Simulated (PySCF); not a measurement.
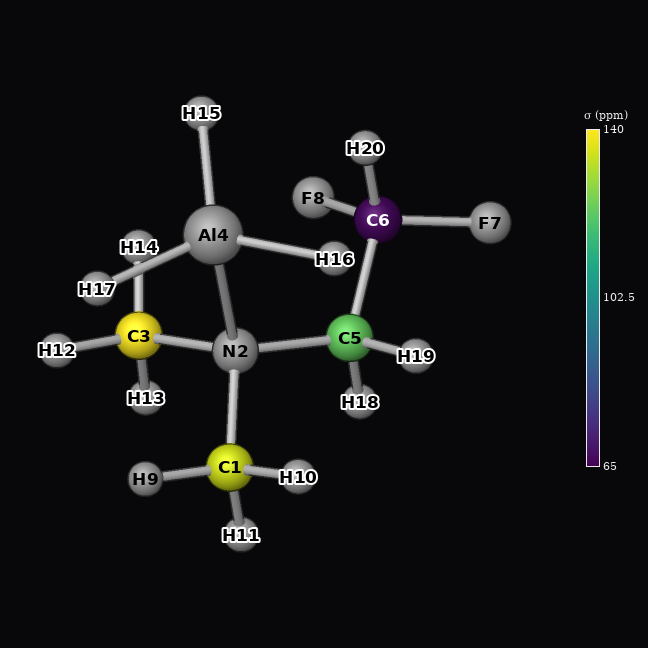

Atoms are coloured by their isotropic NMR shieldings (C only, the others grey). The computed structure is the end point of a PBE0-D3(BJ)/def2-SVP optimisation. No frequency run is at hand to confirm it as a minimum. Level of theory: GIAO PBE0/pcSseg-1 NMR shielding, non-relativistic, IEF-PCM dichloromethane (PySCF 2.14.0).

Which C atom is the most shielded (lowest chemical shift)?

C3 (139.6 ppm).

Which C atom is the least shielded (highest chemical shift)?

C6 (66.8 ppm).

How wide is the range of C shifts?

72.8 ppm.

List the isotropic NMR shieldings of the C atoms.

```
atom  σ (ppm)
  C1    134.9
  C3    139.6
  C5    122.2
  C6     66.8
```

The PBE0/pcSseg-1 NMR shielding run behind this (20 atoms in its input) took 70 s on one thread of Arm Neoverse N1, with a peak memory of 1.2 GiB. The host was shared with other jobs, which can slow a run.
